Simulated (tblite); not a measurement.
**Run report: CH3F3Si, frequency calculation**

CH3F3Si (methyltrifluorosilane), SMILES C[Si](F)(F)F, computed with GFN2-xTB harmonic vibrations, gas phase (tblite 0.8.0).

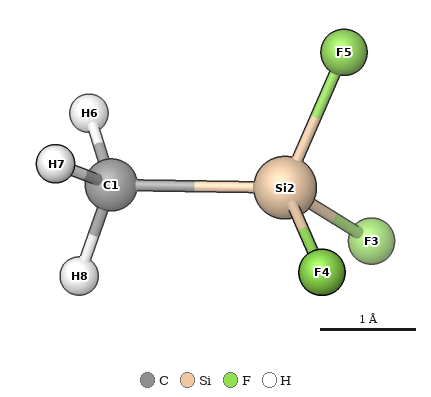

**Figure 1.** The structure (ball-and-stick view, seen at a tilt; atoms are numbered from 1 in the order of the input). Bond lengths as drawn: C–H 1.09 Å, C–Si 1.87 Å and F–Si 1.59 Å.

Input:
```
{"job": {"kind": "ir", "xc": "GFN2-xTB", "basis": "xTB"}, "charge": 0, "multiplicity": 1}
C      1.025072    -0.134719     0.019665
Si    -0.828263     0.112879    -0.027687
F     -1.576062    -0.741866    -1.136532
F     -1.280572     1.606436    -0.317768
F     -1.571552    -0.264637     1.322998
H      1.282881    -1.122430     0.393337
H      1.503552     0.595894     0.666837
H      1.463059    -0.032732    -0.969982
```

The first line tells a small driver script what to run in tblite; the rest is the geometry in Å.

Machine: 1 CPU thread, shared host.

Launched with:
```bash
OMP_NUM_THREADS=1 python <driver script> task.json out
```

What the program printed:
```
mode    cm-1     km/mol
  1      62.2      0.00
  2     161.2      0.00
  3     161.6      0.00
  4     240.4     31.33
  5     240.7     31.32
  6     281.9     99.89
  7     704.8      0.78
  8     824.5      4.90
  9     824.9      4.83
 10     911.7    233.69
 11     935.3    355.14
 12     935.5    355.32
 13    1387.8     49.91
 14    1455.8      3.05
 15    1456.1      3.01
 16    3039.3      9.74
 17    3039.5      9.76
 18    3046.0      0.20
ZPE 117.886  H(298)-E 138.094  G(298)-E 40.148 kJ/mol  S 328.51 J/(mol K)
```

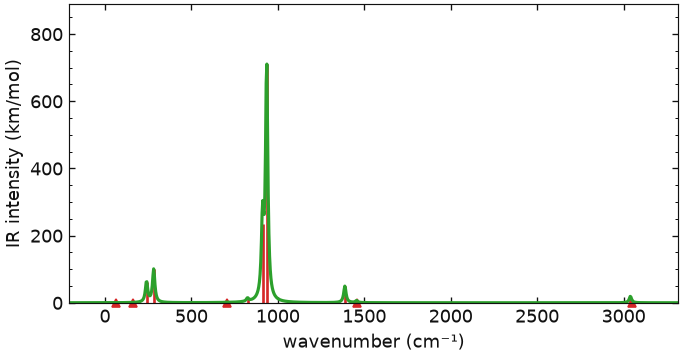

**Figure 2.** Harmonic infrared spectrum, unscaled: sticks (degenerate modes added up, dark ones marked on the axis) with a Lorentzian envelope of 16 cm⁻¹ full width, scaled to the tallest stick. 18 modes from 62 to 3046 cm⁻¹, none imaginary. The strongest line is at 935 cm⁻¹ (710 km/mol).

Results in brief:

- outcome: converged
- total energy: −538.1771 eV
- zero-point energy: 28.1750 kcal/mol
- peak memory: 0.19 GiB

Timing: the GFN2-xTB harmonic vibrations run behind this (8 atoms in its input) needed 0.24 s on one thread of Arm Neoverse N1. The machine was shared with other jobs.
